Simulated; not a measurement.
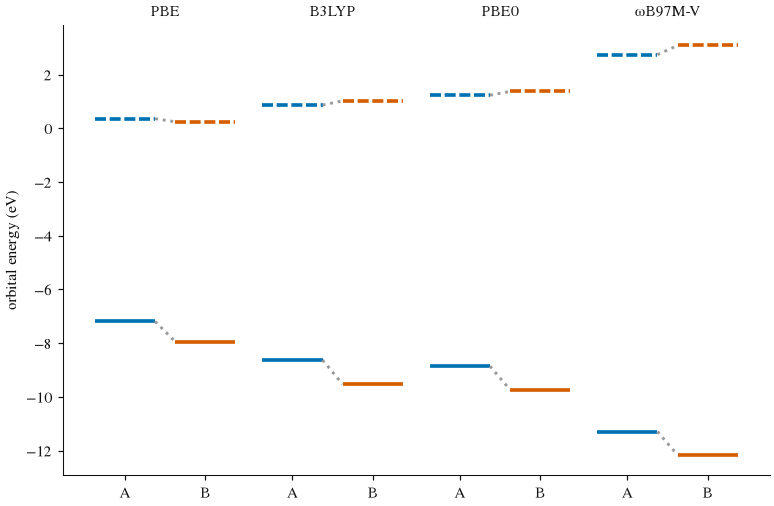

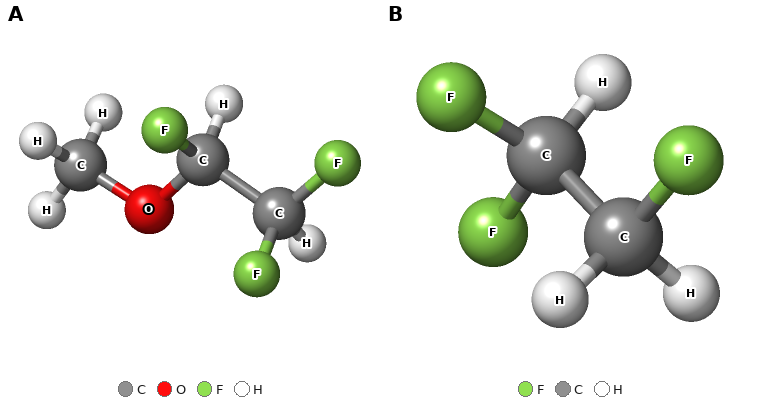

One change: A, C₃H₅F₃O (SMILES CO[C@@H](F)C(F)F), becomes B, C₂H₃F₃ (SMILES FCC(F)F). CH₃O (bound through O) on C is replaced by H. HOMO (solid) and LUMO (dashed) computed in def2-TZVPP at PBE0-D4/def2-TZVP geometries, both minima by their frequencies, gas phase. Empty levels above zero depend strongly on the basis.

What does the change do to HOMO and LUMO?

Answer. PBE: the HOMO falls by 0.75 eV, the LUMO falls by 0.11 eV, and the separation goes from 7.55 to 8.18 eV. B3LYP: the HOMO falls by 0.90 eV, the LUMO rises by 0.15 eV, and the separation goes from 9.50 to 10.55 eV. PBE0: the HOMO falls by 0.88 eV, the LUMO rises by 0.14 eV, and the separation goes from 10.09 to 11.11 eV. ωB97M-V: the HOMO falls by 0.87 eV, the LUMO rises by 0.34 eV, and the separation goes from 14.03 to 15.25 eV.

Do the functionals agree on the effect?

Answer. Not on every direction; the HOMO shift lies between −0.90 and −0.75 eV and the LUMO shift between −0.11 and 0.34 eV, while the separations themselves differ by up to 7.1 eV between functionals.

Caveats: one conformer of each flexible molecule.
